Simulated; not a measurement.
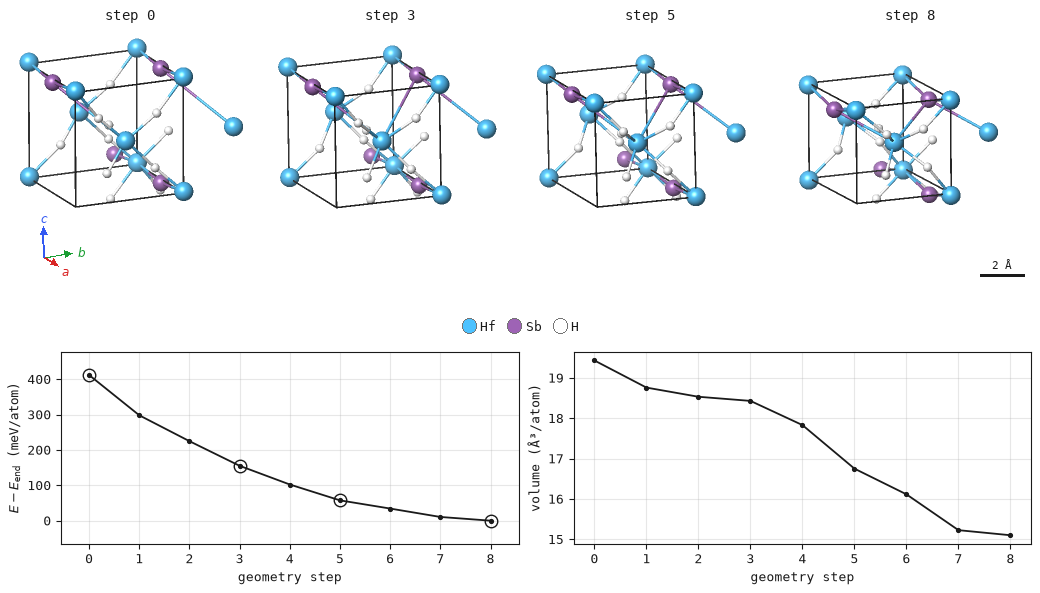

Frames of a relaxation of crystalline Hf2SbH5 (a generated structure, set up in P1) (coarse preliminary run), marked on the history of the run. A ball-and-stick model of the cell of the calculation, seen slightly off an axis.

The calculation used an electronic-structure code, DFT PBE, scalar-relativistic, plane waves, PAW. (plane-wave cutoff 420 eV; k-point mesh 4 × 4 × 4; occupations gaussian; smearing width 0.2 eV; no spin polarisation; cell and atoms relaxed; force threshold 0.025 eV/Å; at most 60 steps)

Question: What happens along the run?

Answer: The run was cut off at its time limit before the relaxation converged, so the last structure is only a point on the way. After 8 geometry steps the energy has fallen by 412 meV per atom. The largest force component goes from 2 to 0.46 eV/Å. The pressure goes from −0.75 to 0.68 GPa. The largest move relative to the cell is that of a Hf atom, 0.87 Å roughly along [−3 0 1]. Largest moves by element: Hf 0.87 Å, H 0.58 Å, Sb 0.48 Å. Cell: a 5.291 → 5.564 Å (+5.2 %), b 5.390 → 4.732 Å (−12.2 %), c 5.451 → 4.610 Å (−15.4 %), α 89.3° → 92.3°, β 90.4° → 85.0°, γ 89.5° → 90.7°. Volume −22.3 %. Some distances before and after: Hf–Sb 4.504 → 3.195 Å, Hf–Sb 4.319 → 3.128 Å, Hf–Hf 3.953 → 3.270 Å, H–Hf 2.487 → 1.893 Å. New bonds form: Hf–Sb (4.50 → 3.20 Å), H–Hf (2.49 → 1.89 Å). Among the angles between lasting bonds that change: H–Hf–H 175.9° → 103.8°, H–Hf–H 160.3° → 92.7°, Hf–H–Hf 167.5° → 119.6°. The space group stays P1 (No. 1). The run took 4.7 min on 1 thread of Intel(R) Xeon(R) Platinum 8175M CPU @ 2.50GHz (Skylake/Cascade Lake), on a shared host, peak memory 0.59 GiB. From step 0 to 3: a Hf atom moves most (0.57 Å), volume −5.2 %, energy −257 meV per atom. From step 3 to 5: an H atom moves most (0.39 Å), volume −9.1 %, energy −97.7 meV per atom. From step 5 to 8: the Sb atom moves most (0.41 Å), volume −9.9 %, energy −57.4 meV per atom.
